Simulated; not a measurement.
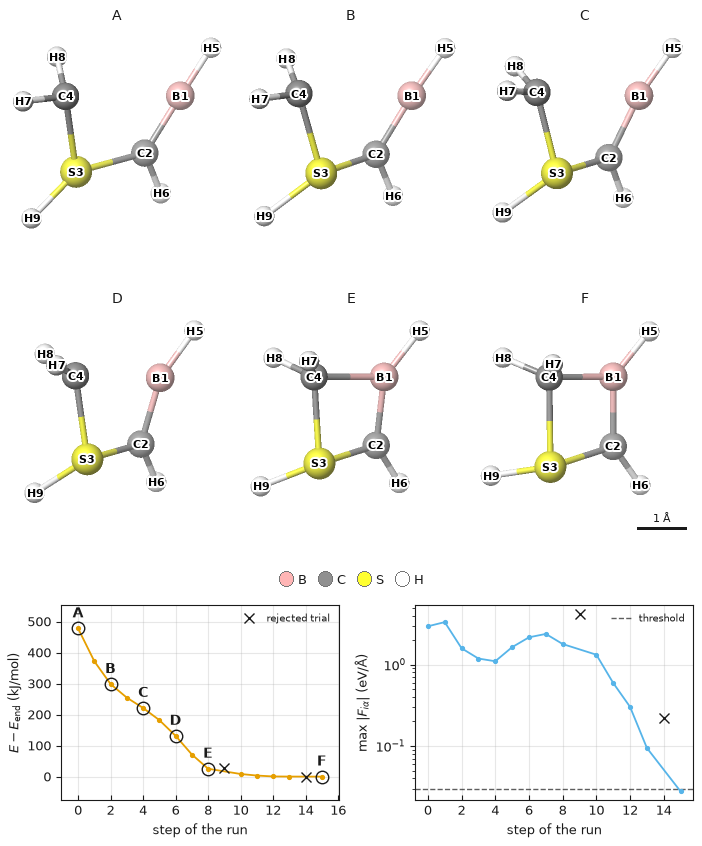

Frames of a relaxation of C2H5BS, marked on the history of the run. A ball-and-stick model, seen at a tilt.

It is one of the separated reactants of a reaction.

Level of theory: RKS PBE-D4/def2-SVP. (force threshold 0.03 eV/Å; at most 250 steps)

Describe the path.

Answer. H7 moves most after the best rigid fit: 1.33 Å. By element the largest moves are H 1.33 Å, B 0.87 Å, C 0.53 Å, S 0.38 Å. Near-neighbour distances that change, for instance: B1–C4 3.007 → 1.627 Å, B1–S3 2.831 → 2.383 Å, B1–C2 1.386 → 1.479 Å, S3–C4 1.791 → 1.857 Å. New bonds form: B1–C4 (3.01 → 1.63 Å). Bond angles that change, for instance: C2–B1–H5 178.8° → 133.5°, B1–C2–S3 129.3° → 94.0°, C2–S3–H9 145.6° → 110.6°. Over 13 accepted moves (15 points after the start) the energy falls by 477.6 kJ/mol. Largest force component: 3 eV/Å at the start, 0.028 eV/Å at the end. The line search rejected the trial steps at points 9, 14 of the run. Cost: 24 s on 2 threads of Arm Neoverse V2, with other jobs on the host. From step 0 to 2: S3 moves most (0.39 Å), energy −179.4 kJ/mol. From step 2 to 4: H7 moves most (0.35 Å), energy −77.0 kJ/mol. From step 4 to 6: H7 moves most (0.39 Å), energy −89.9 kJ/mol. From step 6 to 8: H7 moves most (0.39 Å), energy −106.0 kJ/mol. From step 8 to 15: H9 moves most (0.25 Å), energy −25.3 kJ/mol.

| step | E − E(0), kJ/mol | largest force component, eV/Å | note |
| --- | --- | --- | --- |
| 0 | 0.00 | 2.9552 |  |
| 1 | -105.98 | 3.3257 |  |
| 2 | -179.43 | 1.5870 |  |
| 3 | -223.17 | 1.1862 |  |
| 4 | -256.40 | 1.0994 |  |
| 5 | -295.55 | 1.6374 |  |
| 6 | -346.29 | 2.1629 |  |
| 7 | -406.37 | 2.3820 |  |
| 8 | -452.26 | 1.7892 |  |
| 9 | -449.41 | 4.2266 | rejected |
| 10 | -469.14 | 1.3222 |  |
| 11 | -474.15 | 0.5942 |  |
| 12 | -477.04 | 0.3024 |  |
| 13 | -477.44 | 0.0945 |  |
| 14 | -477.24 | 0.2213 | rejected |
| 15 | -477.60 | 0.0277 |  |
